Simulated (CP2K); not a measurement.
# Chlorobenzene: bond lengths and angles

Chlorobenzene (C₆H₅Cl), its geometry optimised with PBE in CP2K. Hydrogen atoms carry no label.

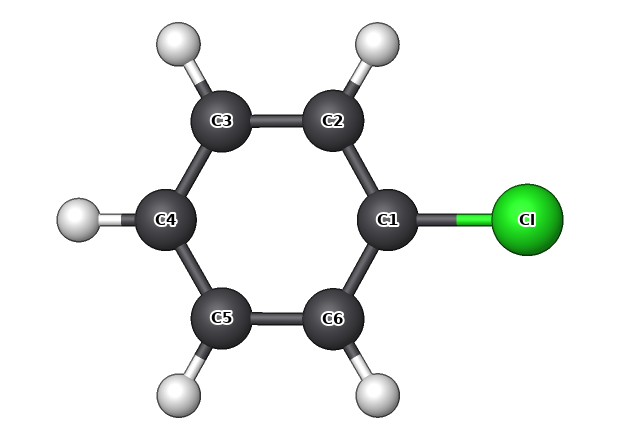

All atoms other than hydrogen lie in one plane, to within 0.01 Å. Among the bonds without hydrogen the shortest is a C–C bond with 1.397 Å, the longest a Cl–C bond with 1.747 Å. The six bonds of the carbon ring measure 1.397–1.399 Å, between a single bond (about 1.54 Å) and a double bond (about 1.34 Å), as usual in a benzene ring.

| bond | length (Å) |
| --- | --- |
| Cl–C1 | 1.747 |
| C1–C2 | 1.398 |
| C1–C6 | 1.397 |
| C2–C3 | 1.397 |
| C3–C4 | 1.398 |
| C4–C5 | 1.399 |
| C5–C6 | 1.397 |

| angle | degrees |
| --- | --- |
| Cl–C1–C2 | 119.3 |
| Cl–C1–C6 | 119.4 |
| C2–C1–C6 | 121.3 |
| C1–C2–C3 | 119.0 |
| C2–C3–C4 | 120.5 |
| C3–C4–C5 | 119.7 |
| C4–C5–C6 | 120.5 |
| C1–C6–C5 | 119.0 |

The run (CP2K, relaxation, PBE, C6H5Cl, 12 atoms, basis TZV2P-MOLOPT) took 99 s on 4 threads of Arm Neoverse N1, shared host.
